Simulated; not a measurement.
## Single-point calculation of CH2NOSi

CH2NOSi, multiplicity 2, computed with B3LYP/def2-TZVP, UKS.

The geometry was optimised with B3LYP/def2-SVP.

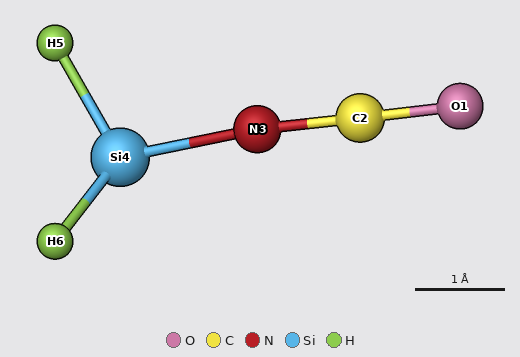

Fig. 1: The structure (ball-and-stick view, seen at a tilt; atoms are numbered from 1 in the order of the input).

**Input file**
```yaml
basis:
  gaussian: {orbitals: def2-TZVP}
crystal:
  periodic: [false, false, false]
  atoms:
    - {symbol: O, position_ang: [1.127820, -2.007591, 1.647804]}
    - {symbol: C, position_ang: [0.649754, -1.195671, 0.951024]}
    - {symbol: "N", position_ang: [0.171162, -0.348615, 0.245145]}
    - {symbol: Si, position_ang: [-0.698091, 0.608574, -0.895264]}
    - {symbol: H, position_ang: [0.274891, 1.237201, -1.837791]}
    - {symbol: H, position_ang: [-1.483535, 1.642201, -0.157118]}
magnetization: {spin_polarized: true, initial_magnetization: 1}
hamiltonian: {xc: {name: B3LYP}}
```

Machine: 1 thread of Arm Neoverse V2, 112 GiB of memory available, shared host.

Command:
```bash
dft run run.yaml --threads 1 --pin off --max-ram 3480MiB --events-out events.jsonl --progress --plain --runs-dir runs
```

**What the program printed**
```
Functional definition: B3LYP
  name "B3LYP"
  parameter a0 = 0.2
  parameter ax = 0.72
  parameter ac = 0.81
  exchange = (1 - a0 - ax)*slater_x + ax*b88_x + a0*exact_x
  correlation = (1 - ac)*vwn_rpa_c + ac*lyp_c
835 factors; their error is unknown
mean field evaluation 1: about -12479.7897 eV, gradient 4.3e1 eV
mean field evaluation 2: about -12467.3816 eV, gradient 6.6e1 eV
mean field evaluation 4: about -12486.2679 eV, gradient 3.8e0 eV
mean field evaluation 8: about -12486.3268 eV, gradient 2.3e-1 eV
mean field evaluation 16: about -12486.3670 eV, gradient 6.2e-4 eV
mean field -12486.36697329 eV, -458.8655227049 hartree, gradient 4.7e-5 eV, S^2 0.752126; 0 other end points of the search recorded, 0 dependent functions left out
reference -12486.36721125 eV, -458.8655314499 hartree; 19, 18 occupied and 123, 124 virtual orbitals, 835 factors
Total energy: -12486.36721125 eV, -458.8655314499 hartree
```

**Key numbers**

```csv
quantity,value
outcome,converged
total energy,−458.865531 hartree
basis functions,142
⟨S²⟩,0.752
SCF solution under orbital rotations,stable
wall time,5.7 s
peak memory,0.28 GiB
```
